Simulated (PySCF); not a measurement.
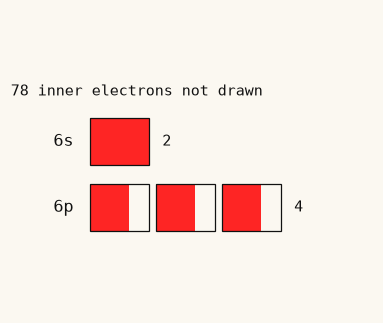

*The outer shells of the nominal configuration: a box for each of the 2l + 1 orbitals, shaded by the share of the shell that is filled, with the electron count at the right.*

Atomic calculation, with input and output: Bi⁻

Bi⁻, configuration 1s2 2s2 2p6 3s2 3p6 3d10 4s2 4p6 4d10 4f14 5s2 5p6 5d10 6s2 6p4, multiplicity 3. Computed at this level: unrestricted B3LYP, aug-cc-pVQZ-PP with ECP60, scalar-relativistic core potential (PySCF).

### Key numbers

- outcome: converged; a filled orbital lies above zero
- total energy (valence electrons, under a core potential): −214.723506 hartree
- ⟨S²⟩: 2.008
- ⟨L²⟩: 2.03
- SCF iterations: 8
- hardware: 1 CPU thread, shared host
- CPU time: 3.1 s (integrals apart)

### Remarks

The highest filled orbital (6p, 0.784 eV) lies above zero. That is common for anions, where the functional's self-interaction leaves the outer electrons unbound; only the finite basis holds them, so such levels depend on it.

### The input
```python
from pyscf import gto, scf, dft, mp, cc
mol = gto.M(atom="Bi 0 0 0", charge=-1, spin=2, symmetry="D2h",
            basis="aug-cc-pVQZ-PP",
            ecp="aug-cc-pVQZ-PP")
mf = dft.UKS(mol, xc="B3LYP")
mf.irrep_nelec = {'Ag': (4, 4), 'B1g': (1, 1), 'B2g': (1, 1), 'B3g': (1, 1), 'B1u': (2, 1), 'B2u': (2, 2), 'B3u': (2, 1)}
mf.kernel()
```

The script is an equivalent of what the driver set up; the driver started from orbitals of its own, so the log can be shorter than this script's would be, and it computed the properties (radii, ⟨L²⟩, response) afterwards. It held the occupations shell by shell, which the script's counts by irreducible representation don't always enforce.

### The program's output (extracts)
```
damping factor = 0
level_shift factor = 0
DIIS = <class 'pyscf.scf.diis.CDIIS'>
diis_start_cycle = 1
diis_space = 10
diis_damp = 0
SCF conv_tol = 1e-09
SCF conv_tol_grad = None
number electrons alpha = 13  beta = 11
XC functionals = B3LYP
    P. J. Stephens, F. J. Devlin, C. F. Chabalowski, and M. J. Frisch.,  J. Phys. Chem. 98, 11623 (1994)
cycle= 1 E= -214.723008407118  delta_E= -0.0103  |g|= 0.0169  |ddm|= 0.545
cycle= 2 E= -214.723246373876  delta_E= -0.000238  |g|= 0.0187  |ddm|= 0.0998
cycle= 3 E= -214.723481756671  delta_E= -0.000235  |g|= 0.00261  |ddm|= 0.0583
cycle= 4 E= -214.723501217123  delta_E= -1.95e-05  |g|= 0.00111  |ddm|= 0.0195
cycle= 5 E= -214.723505384323  delta_E= -4.17e-06  |g|= 0.00025  |ddm|= 0.01
cycle= 6 E= -214.723505586516  delta_E= -2.02e-07  |g|= 4.78e-05  |ddm|= 0.0025
cycle= 7 E= -214.723505591262  delta_E= -4.75e-09  |g|= 2.56e-06  |ddm|= 0.00037
cycle= 8 E= -214.723505591282  delta_E= -2.06e-11  |g|= 4.31e-07  |ddm|= 2.41e-05
converged SCF energy = -214.723505591282  <S^2> = 2.0075987  2S+1 = 3.0050615
```

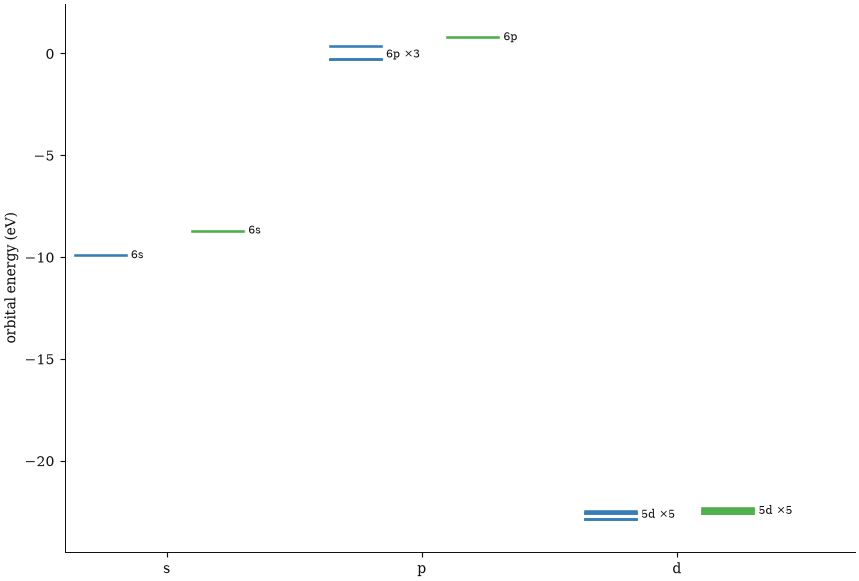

*Orbital energies of the mean field, from the top down to −22.8 eV, by angular momentum, α spin at the left of each column and β at the right; ×n counts the orbitals under one label.*

The highest filled orbital is 6p β at 0.784 eV, the lowest empty one p β at 2.01 eV. A filled level above zero isn't a property of the atom (see the remarks).

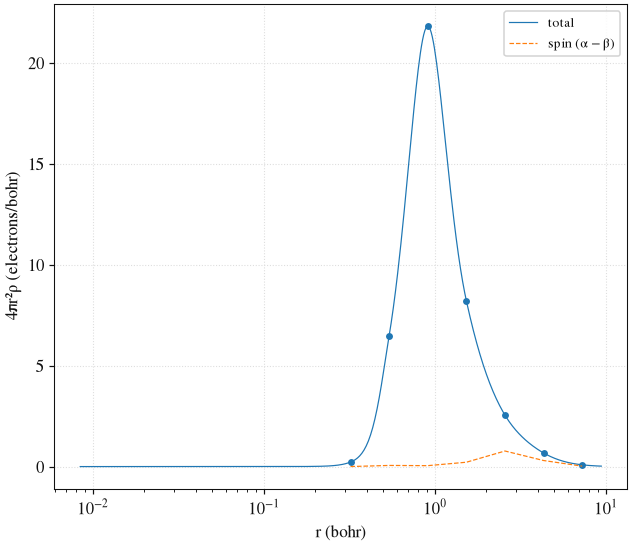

*Spherically averaged radial density 4πr²ρ of the mean field (valence electrons alone, under a core potential) and its spin part; markers are the stored points, which are sparse, and the line is a monotone interpolation between them.*

The largest stored value is 21.8 electrons/bohr at r = 0.91 bohr. Root-mean-square radii of the shells: 5s 0.893, 5p 1.02, 5d 1.34, 6s 2.38, 6p 3.89 bohr. That of 6p is set by the basis, since the level lies above zero.
